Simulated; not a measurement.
# Geometry relaxation of C$_{4}$H$_{6}$O$_{2}$

The run: geometry relaxation of C$_{4}$H$_{6}$O$_{2}$. Method and program: HF/6-31G*, RHF.

The geometry comes from this level: PBE0-D4/def2-TZVP. Figures and captions count atoms from 1; the log counts them from 0 in places.

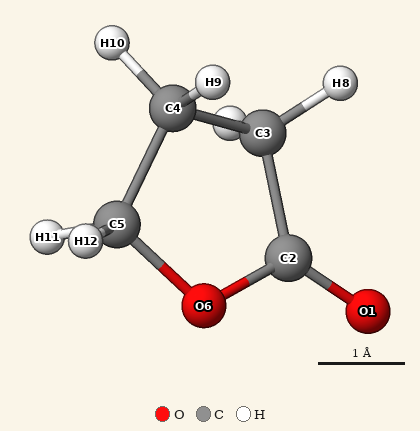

**Figure 1.** The structure as given in the input (ball-and-stick view, seen at a tilt; atoms are numbered from 1 in the order of the input). Bond lengths as drawn: C–C 1.51 to 1.52 Å, C–H 1.09 Å and C–O 1.19 to 1.43 Å.

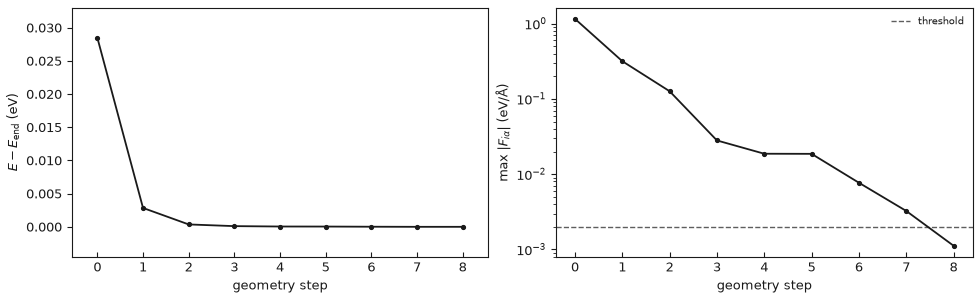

**Figure 2.** Progress of the relaxation, step by step (the first geometry is step 0 here and step 1 in the log).

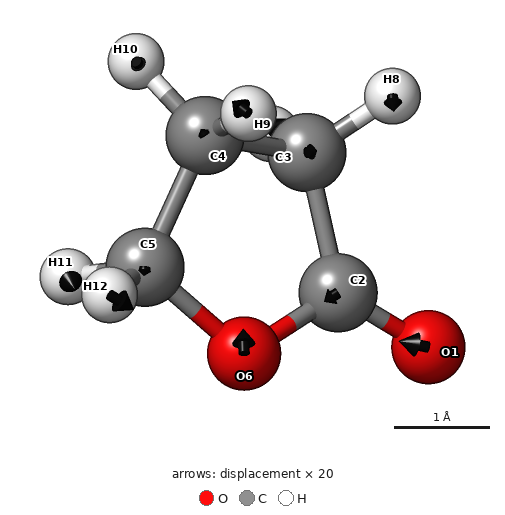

**Figure 3.** The starting structure with the displacements as black arrows, magnified 20 times (ball-and-stick view, seen at a tilt). The two geometries are laid on each other by the best rigid fit. The largest moves after the best rigid fit, 0.017 Å, are those of O1 and H12. Largest moves by element: O 0.017 Å, H 0.016 Å, C 0.009 Å. Distances before and after: C2–O6 1.353 → 1.335 Å, O1–C2 1.192 → 1.180 Å, C5–O6 1.428 → 1.419 Å, C3–H7 1.095 → 1.086 Å. The energy falls by 0.028 eV in 8 geometry steps. The largest force component goes from 1.2 to 0.0011 eV/Å. (Atoms are counted from 1 in the order of the input.)

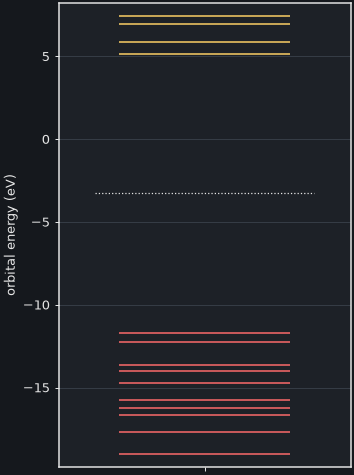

**Figure 4.** Orbital energies near the frontier; the dotted line parts filled from empty levels, and levels within 0.02 eV of each other stand side by side. Highest filled −11.70 eV, lowest empty 5.16 eV, 16.86 eV apart.

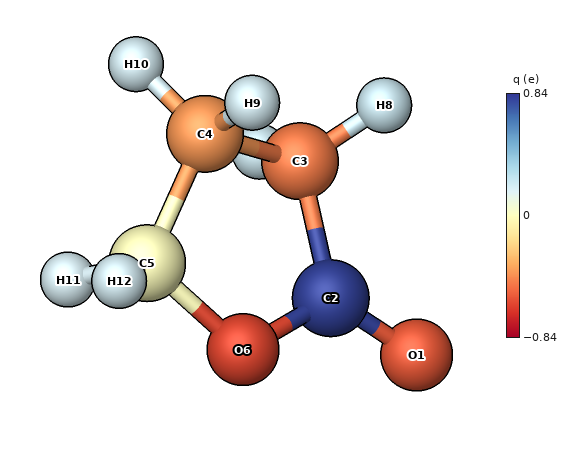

**Figure 5.** Mulliken charges, as the colour of each atom (ball-and-stick view, seen at a tilt; atoms are numbered from 1 in the order of the input). By element: O −0.60 to −0.55, C −0.46 to +0.80 and H +0.18 to +0.22 e.

These pictures come from the run below.

## The input
```yaml
crystal:
  periodic: [false, false, false]
  atoms:
    - symbol: O
      position_ang: [-1.440210, -0.707370, 2.069640]
    - symbol: C
      position_ang: [-0.866880, -0.389070, 1.074120]
    - symbol: C
      position_ang: [0.613050, -0.479620, 0.768280]
    - symbol: C
      position_ang: [0.783000, 0.434100, -0.432930]
    - symbol: C
      position_ang: [-0.597980, 0.360380, -1.073780]
    - symbol: O
      position_ang: [-1.509320, 0.126420, 0.000950]
    - symbol: H
      position_ang: [0.834950, -1.524410, 0.528240]
    - symbol: H
      position_ang: [1.196220, -0.211880, 1.647420]
    - symbol: H
      position_ang: [0.991940, 1.455610, -0.107200]
    - symbol: H
      position_ang: [1.573870, 0.128000, -1.117440]
    - symbol: H
      position_ang: [-0.676290, -0.470800, -1.782070]
    - symbol: H
      position_ang: [-0.902350, 1.278630, -1.575250]
basis:
  gaussian: {orbitals: "6-31G*"}
relax: {f_tol: 0.002}
output: {orbitals: {seedname: orbitals}}
hamiltonian: {xc: hf}
```

Command:
```bash
dft run input.yaml --threads 1 --pin off --max-ram 3480MiB --events-out events.jsonl --progress --plain --runs-dir runs
```

## Log
```
The last accepted step is kept in runs//last_step.txt (removed where the run ends without a failure and the disk answers)
Functional definition: HF
  name "HF"
  exchange = exact_x
  correlation = 0
1139 factors; integrals over basis functions are off by at most 3.3e-4 eV
mean field evaluation 1: about -8287.2012 eV, gradient 4.3e1 eV
mean field evaluation 2: about -8287.3076 eV, gradient 4.4e1 eV
mean field evaluation 4: about -8291.3394 eV, gradient 4.9e0 eV
mean field evaluation 8: about -8291.4200 eV, gradient 4.9e-1 eV
mean field -8291.42193314 eV, -304.7041359152 hartree, gradient 1.4e-5 eV, S^2 0.000000; 0 other end points of the search recorded, 0 dependent functions left out
the calculation of the forces begins
reference -8291.42193314 eV, -304.7041359152 hartree; 23, 23 occupied and 79, 79 virtual orbitals, 1139 factors
relax step   1: F+E_penalty+E_count = -8291.42193314 eV  Δ(F+E_penalty+E_count) = +0.000e0 eV  max|allowed force component| = 1.157e0 eV/Å  Δτ_max = 0.0000 Å  (38 SCF iters, accepted)
these checks for a lower state are left out or cut short: starts, cluster_reference, orbital_swaps, neighbouring_geometries, increment
1139 factors; integrals over basis functions are off by at most 3.2e-4 eV
mean field evaluation 16: about -8291.3172 eV, gradient 5.1e-3 eV
mean field -8291.44757740 eV, -304.7050783243 hartree, gradient 2.3e-5 eV, S^2 0.000000; 0 other end points of the search recorded, 0 dependent functions left out
the calculation of the forces begins
reference -8291.44757740 eV, -304.7050783243 hartree; 23, 23 occupied and 79, 79 virtual orbitals, 1139 factors
relax step   2: F+E_penalty+E_count = -8291.44757740 eV  Δ(F+E_penalty+E_count) = -2.564e-2 eV  max|allowed force component| = 3.169e-1 eV/Å  Δτ_max = 0.0165 Å  (36 SCF iters, accepted)
these checks for a lower state are left out or cut short: starts, cluster_reference, orbital_swaps, neighbouring_geometries, increment
1139 factors; integrals over basis functions are off by at most 3.2e-4 eV
mean field -8291.45006029 eV, -304.7051695691 hartree, gradient 1.7e-5 eV, S^2 0.000000; 0 other end points of the search recorded, 0 dependent functions left out
the calculation of the forces begins
reference -8291.45006029 eV, -304.7051695691 hartree; 23, 23 occupied and 79, 79 virtual orbitals, 1139 factors
relax step   3: F+E_penalty+E_count = -8291.45006029 eV  Δ(F+E_penalty+E_count) = -2.483e-3 eV  max|allowed force component| = 1.264e-1 eV/Å  Δτ_max = 0.0059 Å  (29 SCF iters, accepted)
these checks for a lower state are left out or cut short: starts, cluster_reference, orbital_swaps, neighbouring_geometries, increment
1139 factors; integrals over basis functions are off by at most 3.2e-4 eV
mean field evaluation 32: about -8291.4503 eV, gradient 2.7e-5 eV
mean field -8291.45031563 eV, -304.7051789527 hartree, gradient 2.7e-5 eV, S^2 0.000000; 0 other end points of the search recorded, 0 dependent functions left out
the calculation of the forces begins
reference -8291.45031563 eV, -304.7051789527 hartree; 23, 23 occupied and 79, 79 virtual orbitals, 1139 factors
relax step   4: F+E_penalty+E_count = -8291.45031563 eV  Δ(F+E_penalty+E_count) = -2.553e-4 eV  max|allowed force component| = 2.805e-2 eV/Å  Δτ_max = 0.0023 Å  (28 SCF iters, accepted)
these checks for a lower state are left out or cut short: starts, cluster_reference, orbital_swaps, neighbouring_geometries, increment
1139 factors; integrals over basis functions are off by at most 3.2e-4 eV
mean field -8291.45037355 eV, -304.7051810812 hartree, gradient 2.6e-5 eV, S^2 0.000000; 0 other end points of the search recorded, 0 dependent functions left out
the calculation of the forces begins
reference -8291.45037355 eV, -304.7051810812 hartree; 23, 23 occupied and 79, 79 virtual orbitals, 1139 factors
relax step   5: F+E_penalty+E_count = -8291.45037355 eV  Δ(F+E_penalty+E_count) = -5.792e-5 eV  max|allowed force component| = 1.868e-2 eV/Å  Δτ_max = 0.0027 Å  (26 SCF iters, accepted)
these checks for a lower state are left out or cut short: starts, cluster_reference, orbital_swaps, neighbouring_geometries, increment
1139 factors; integrals over basis functions are off by at most 3.2e-4 eV
mean field -8291.45038083 eV, -304.7051813485 hartree, gradient 1.8e-5 eV, S^2 0.000000; 0 other end points of the search recorded, 0 dependent functions left out
the calculation of the forces begins
reference -8291.45038083 eV, -304.7051813485 hartree; 23, 23 occupied and 79, 79 virtual orbitals, 1139 factors
relax step   6: F+E_penalty+E_count = -8291.45038083 eV  Δ(F+E_penalty+E_count) = -7.273e-6 eV  max|allowed force component| = 1.862e-2 eV/Å  Δτ_max = 0.0037 Å  (28 SCF iters, accepted)
these checks for a lower state are left out or cut short: starts, cluster_reference, orbital_swaps, neighbouring_geometries, increment
1139 factors; integrals over basis functions are off by at most 3.2e-4 eV
mean field -8291.45040621 eV, -304.7051822813 hartree, gradient 1.0e-5 eV, S^2 0.000000; 0 other end points of the search recorded, 0 dependent functions left out
the calculation of the forces begins
reference -8291.45040621 eV, -304.7051822813 hartree; 23, 23 occupied and 79, 79 virtual orbitals, 1139 factors
relax step   7: F+E_penalty+E_count = -8291.45040621 eV  Δ(F+E_penalty+E_count) = -2.538e-5 eV  max|allowed force component| = 7.692e-3 eV/Å  Δτ_max = 0.0022 Å  (28 SCF iters, accepted)
these checks for a lower state are left out or cut short: starts, cluster_reference, orbital_swaps, neighbouring_geometries, increment
1139 factors; integrals over basis functions are off by at most 3.2e-4 eV
mean field -8291.45042080 eV, -304.7051828175 hartree, gradient 1.4e-5 eV, S^2 0.000000; 0 other end points of the search recorded, 0 dependent functions left out
the calculation of the forces begins
reference -8291.45042080 eV, -304.7051828175 hartree; 23, 23 occupied and 79, 79 virtual orbitals, 1139 factors
relax step   8: F+E_penalty+E_count = -8291.45042080 eV  Δ(F+E_penalty+E_count) = -1.459e-5 eV  max|allowed force component| = 3.246e-3 eV/Å  Δτ_max = 0.0036 Å  (27 SCF iters, accepted)
these checks for a lower state are left out or cut short: starts, cluster_reference, orbital_swaps, neighbouring_geometries, increment
1139 factors; integrals over basis functions are off by at most 3.2e-4 eV
mean field -8291.45042212 eV, -304.7051828659 hartree, gradient 5.0e-5 eV, S^2 0.000000; 0 other end points of the search recorded, 0 dependent functions left out
the calculation of the forces begins
reference -8291.45042212 eV, -304.7051828659 hartree; 23, 23 occupied and 79, 79 virtual orbitals, 1139 factors
relax step   9: F+E_penalty+E_count = -8291.45042212 eV  Δ(F+E_penalty+E_count) = -1.317e-6 eV  max|allowed force component| = 1.120e-3 eV/Å  Δτ_max = 0.0006 Å  (23 SCF iters, accepted)
1139 factors; integrals over basis functions are off by at most 3.2e-4 eV
mean field evaluation 64: about -8287.3026 eV, gradient 4.3e1 eV
mean field -8291.45042212 eV, -304.7051828659 hartree, gradient 5.0e-5 eV, S^2 0.000000; 1 other end points of the search recorded, 0 dependent functions left out
the calculation of the forces begins
reference -8291.45042212 eV, -304.7051828659 hartree; 23, 23 occupied and 79, 79 virtual orbitals, 1139 factors
Total energy: -8291.45042212 eV, -304.7051828659 hartree
Atom 0 at    -1.436876    -0.704761     2.053338 Å, force     0.000078    -0.000276     0.000572 eV/Å
Atom 1 at    -0.871626    -0.389132     1.066466 Å, force     0.000147    -0.000023     0.000063 eV/Å
Atom 2 at     0.614042    -0.482903     0.774212 Å, force     0.000418    -0.000178     0.000178 eV/Å
Atom 3 at     0.786512     0.433403    -0.435079 Å, force    -0.000010     0.000128    -0.000895 eV/Å
Atom 4 at    -0.602623     0.361305    -1.074481 Å, force    -0.000366     0.000213     0.000422 eV/Å
Atom 5 at    -1.495945     0.119902     0.001484 Å, force    -0.000266     0.000249    -0.001120 eV/Å
Atom 6 at     0.842881    -1.517843     0.537093 Å, force     0.000065    -0.000043     0.000009 eV/Å
Atom 7 at     1.187889    -0.207135     1.647372 Å, force    -0.000149     0.000203    -0.000121 eV/Å
Atom 8 at     0.998756     1.447427    -0.114759 Å, force    -0.000131    -0.000432     0.000123 eV/Å
Atom 9 at     1.570334     0.122838    -1.113583 Å, force     0.000053    -0.000083     0.000479 eV/Å
Atom 10 at    -0.682985    -0.457088    -1.780441 Å, force     0.000068     0.000089     0.000401 eV/Å
Atom 11 at    -0.910359     1.273978    -1.561642 Å, force     0.000093     0.000152    -0.000111 eV/Å
Dipole moment:     0.761009     0.170877    -0.694063 e Å
```

## Trajectory as extended XYZ (Å, eV, eV/Å), 9 frames, from step=1 to step=9
```
12
Properties=species:S:1:pos:R:3:forces:R:3 step=1 energy=-8291.42193
O    -1.4402   -0.7074    2.0696    0.7177   0.3361  -1.0837
C    -0.8669   -0.3891    1.0741   -1.1569  -0.0146   0.4747
C     0.6130   -0.4796    0.7683    0.2051  -0.4066   0.4211
C     0.7830    0.4341   -0.4329    0.3191   0.3193  -0.1406
C    -0.5980    0.3604   -1.0738   -0.5099   0.0019  -0.3699
O    -1.5093    0.1264    0.0009    0.7455  -0.2399   0.3552
H     0.8349   -1.5244    0.5282   -0.0427   0.2843   0.0501
H     1.1962   -0.2119    1.6474   -0.1415  -0.0641  -0.2367
H     0.9919    1.4556   -0.1072   -0.0397  -0.2625  -0.0890
H     1.5739    0.1280   -1.1174   -0.1928   0.0762   0.1890
H    -0.6763   -0.4708   -1.7821    0.0131   0.3001   0.2564
H    -0.9023    1.2786   -1.5753    0.0829  -0.3301   0.1733
12
Properties=species:S:1:pos:R:3:forces:R:3 step=2 energy=-8291.44758
O    -1.4347   -0.7000    2.0559    0.0571  -0.0025   0.0015
C    -0.8670   -0.3866    1.0701   -0.3169   0.1091  -0.1815
C     0.6144   -0.4836    0.7715    0.0511  -0.1274   0.1111
C     0.7828    0.4356   -0.4316    0.1762   0.1005  -0.0995
C    -0.6002    0.3600   -1.0761   -0.2121  -0.0224  -0.0096
O    -1.4995    0.1269    0.0021    0.2940  -0.0944   0.1133
H     0.8362   -1.5214    0.5297   -0.0081   0.0776  -0.0018
H     1.1942   -0.2175    1.6459   -0.0339   0.0022  -0.0598
H     0.9911    1.4511   -0.1070   -0.0231  -0.0612  -0.0177
H     1.5715    0.1318   -1.1102   -0.0369   0.0154   0.0375
H    -0.6807   -0.4662   -1.7768    0.0204   0.0697   0.0600
H    -0.9081    1.2699   -1.5734    0.0322  -0.0665   0.0464
12
Properties=species:S:1:pos:R:3:forces:R:3 step=3 energy=-8291.45006
O    -1.4369   -0.6995    2.0547   -0.0097  -0.0376   0.0790
C    -0.8705   -0.3876    1.0684   -0.0530   0.0842  -0.1264
C     0.6132   -0.4842    0.7717    0.0335  -0.0282   0.0231
C     0.7862    0.4356   -0.4341   -0.0115   0.0075   0.0121
C    -0.6013    0.3594   -1.0740   -0.0393   0.0015   0.0098
O    -1.4963    0.1249    0.0033    0.0777  -0.0253   0.0116
H     0.8377   -1.5186    0.5292    0.0040  -0.0114  -0.0046
H     1.1909   -0.2154    1.6441    0.0049   0.0075   0.0139
H     0.9929    1.4493   -0.1101    0.0022   0.0115   0.0059
H     1.5735    0.1316   -1.1113   -0.0016  -0.0137  -0.0060
H    -0.6806   -0.4635   -1.7741   -0.0002  -0.0149  -0.0130
H    -0.9087    1.2680   -1.5678   -0.0070   0.0187  -0.0055
12
Properties=species:S:1:pos:R:3:forces:R:3 step=4 energy=-8291.45032
O    -1.4369   -0.6998    2.0542    0.0072   0.0023   0.0204
C    -0.8706   -0.3859    1.0676   -0.0204  -0.0197  -0.0280
C     0.6142   -0.4847    0.7729   -0.0089   0.0204  -0.0059
C     0.7859    0.4354   -0.4339    0.0025  -0.0056   0.0007
C    -0.6021    0.3599   -1.0748    0.0130  -0.0042   0.0199
O    -1.4950    0.1233    0.0023   -0.0013   0.0001   0.0088
H     0.8389   -1.5191    0.5304   -0.0023  -0.0089  -0.0002
H     1.1912   -0.2147    1.6455    0.0042   0.0056   0.0059
H     0.9934    1.4491   -0.1101    0.0030   0.0089   0.0018
H     1.5721    0.1297   -1.1114    0.0060  -0.0036  -0.0078
H    -0.6807   -0.4624   -1.7759   -0.0022  -0.0080  -0.0112
H    -0.9104    1.2693   -1.5669   -0.0008   0.0127  -0.0043
12
Properties=species:S:1:pos:R:3:forces:R:3 step=5 energy=-8291.45037
O    -1.4368   -0.7006    2.0544    0.0085  -0.0059  -0.0072
C    -0.8712   -0.3879    1.0667   -0.0021   0.0143   0.0187
C     0.6142   -0.4842    0.7732   -0.0077  -0.0034  -0.0098
C     0.7862    0.4348   -0.4343    0.0006   0.0000   0.0034
C    -0.6023    0.3602   -1.0746    0.0120  -0.0004   0.0021
O    -1.4951    0.1227    0.0023   -0.0131  -0.0064  -0.0041
H     0.8401   -1.5189    0.5321    0.0033  -0.0011   0.0019
H     1.1902   -0.2124    1.6462   -0.0033   0.0012   0.0002
H     0.9946    1.4487   -0.1112    0.0025   0.0001  -0.0024
H     1.5718    0.1278   -1.1122    0.0006  -0.0007  -0.0015
H    -0.6816   -0.4612   -1.7772   -0.0012   0.0017  -0.0020
H    -0.9102    1.2708   -1.5655    0.0000   0.0005   0.0007
12
Properties=species:S:1:pos:R:3:forces:R:3 step=6 energy=-8291.45038
O    -1.4361   -0.6988    2.0554    0.0052  -0.0085  -0.0013
C    -0.8711   -0.3881    1.0668   -0.0040   0.0038   0.0132
C     0.6141   -0.4844    0.7733   -0.0025  -0.0012  -0.0056
C     0.7860    0.4342   -0.4345    0.0010  -0.0011   0.0058
C    -0.6026    0.3603   -1.0748    0.0093  -0.0059   0.0026
O    -1.4957    0.1192    0.0014   -0.0043   0.0082  -0.0186
H     0.8417   -1.5191    0.5333   -0.0040   0.0016   0.0014
H     1.1888   -0.2115    1.6467    0.0042   0.0034   0.0007
H     0.9952    1.4481   -0.1115    0.0013  -0.0003  -0.0034
H     1.5714    0.1268   -1.1125    0.0001  -0.0006  -0.0015
H    -0.6817   -0.4591   -1.7799   -0.0004   0.0012   0.0015
H    -0.9101    1.2722   -1.5637   -0.0058  -0.0006   0.0052
12
Properties=species:S:1:pos:R:3:forces:R:3 step=7 energy=-8291.45041
O    -1.4364   -0.7008    2.0547    0.0040  -0.0023  -0.0030
C    -0.8713   -0.3880    1.0668   -0.0020   0.0000   0.0070
C     0.6140   -0.4839    0.7734    0.0022  -0.0011   0.0008
C     0.7863    0.4343   -0.4345   -0.0022   0.0010   0.0037
C    -0.6023    0.3604   -1.0745    0.0014   0.0002  -0.0077
O    -1.4958    0.1201    0.0015   -0.0011   0.0023  -0.0047
H     0.8409   -1.5187    0.5336   -0.0004   0.0018   0.0021
H     1.1891   -0.2107    1.6466   -0.0006  -0.0001  -0.0013
H     0.9960    1.4483   -0.1123    0.0015  -0.0023  -0.0020
H     1.5715    0.1262   -1.1127   -0.0019  -0.0004   0.0010
H    -0.6816   -0.4593   -1.7792   -0.0004   0.0030   0.0020
H    -0.9103    1.2721   -1.5635   -0.0005  -0.0022   0.0023
12
Properties=species:S:1:pos:R:3:forces:R:3 step=8 energy=-8291.45042
O    -1.4368   -0.7041    2.0534    0.0002  -0.0019   0.0030
C    -0.8715   -0.3890    1.0664   -0.0032   0.0012  -0.0004
C     0.6141   -0.4831    0.7741   -0.0002   0.0006  -0.0006
C     0.7865    0.4335   -0.4350    0.0017   0.0007   0.0007
C    -0.6025    0.3612   -1.0745   -0.0025   0.0011  -0.0024
O    -1.4959    0.1199    0.0014    0.0020  -0.0011   0.0027
H     0.8427   -1.5180    0.5367    0.0001   0.0007   0.0006
H     1.1881   -0.2076    1.6474   -0.0008  -0.0003  -0.0015
H     0.9983    1.4475   -0.1145    0.0004  -0.0005   0.0005
H     1.5705    0.1233   -1.1134    0.0002  -0.0004  -0.0004
H    -0.6829   -0.4573   -1.7803    0.0009  -0.0006  -0.0013
H    -0.9104    1.2738   -1.5617    0.0011   0.0002  -0.0010
12
Properties=species:S:1:pos:R:3:forces:R:3 step=9 energy=-8291.45042
O    -1.4369   -0.7048    2.0533    0.0001  -0.0003   0.0006
C    -0.8716   -0.3891    1.0665    0.0001   0.0000   0.0001
C     0.6140   -0.4829    0.7742    0.0004  -0.0002   0.0002
C     0.7865    0.4334   -0.4351    0.0000   0.0001  -0.0009
C    -0.6026    0.3613   -1.0745   -0.0004   0.0002   0.0004
O    -1.4959    0.1199    0.0015   -0.0003   0.0002  -0.0011
H     0.8429   -1.5178    0.5371    0.0001   0.0000   0.0000
H     1.1879   -0.2071    1.6474   -0.0001   0.0002  -0.0001
H     0.9988    1.4474   -0.1148   -0.0001  -0.0004   0.0001
H     1.5703    0.1228   -1.1136    0.0001  -0.0001   0.0005
H    -0.6830   -0.4571   -1.7804    0.0001   0.0001   0.0004
H    -0.9104    1.2740   -1.5616    0.0001   0.0002  -0.0001
```

## Summary

```tsv
quantity	value
outcome	converged
total energy	−304.705183 hartree
basis functions	102
largest force	0.001 eV/Å
SCF solution under orbital rotations	stable
HOMO	−11.70 eV
LUMO	5.16 eV
dipole moment	5.01 D
hardware	1 thread of Arm Neoverse V2, 24 GiB of memory available, shared host
wall time	20 s
peak memory	0.2 GiB
```
